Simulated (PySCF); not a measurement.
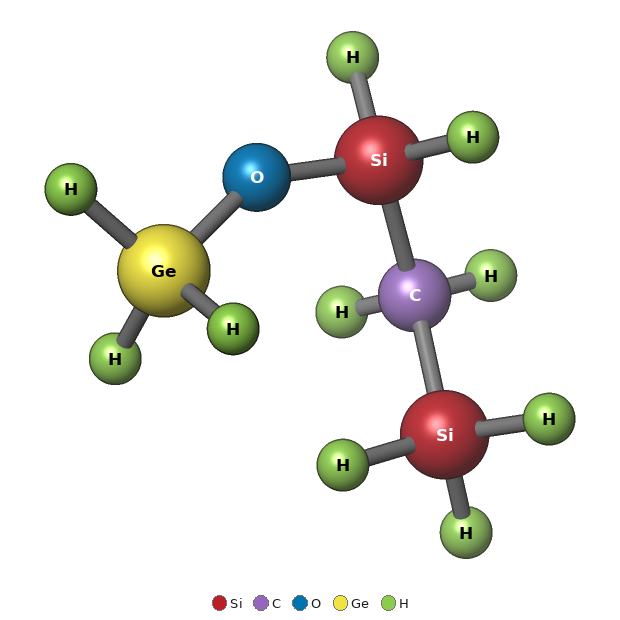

The geometry was computed by an optimisation with GFN2-xTB. No frequency run is at hand to confirm it as a minimum. Method: CAM-B3LYP/def2-SVPD, gas phase (PySCF 2.14.0). Excitations: vertical, linear response.

> Give the dipole moment at this level.

0.90 D.

> What is the mean static polarisability?

95.7 bohr³.

> Estimate the lowest vertical singlet excitation.

7.10 eV.

> What is the LUMO energy (Kohn–Sham orbital)?

0.81 eV.

The geometry is semi-empirical. Around Ge, Si such bond lengths and angles can be off by a tenth of an ångström or more and by several degrees, and values that hang on the shape move with them.

Run time: the TDDFT CAM-B3LYP/def2-SVPD run behind this (15 atoms in its input) needed 45 s (wall time) on one thread of Intel Xeon Platinum 8488C, with a peak memory of 0.96 GiB. The host was shared with other jobs, which can slow a run.
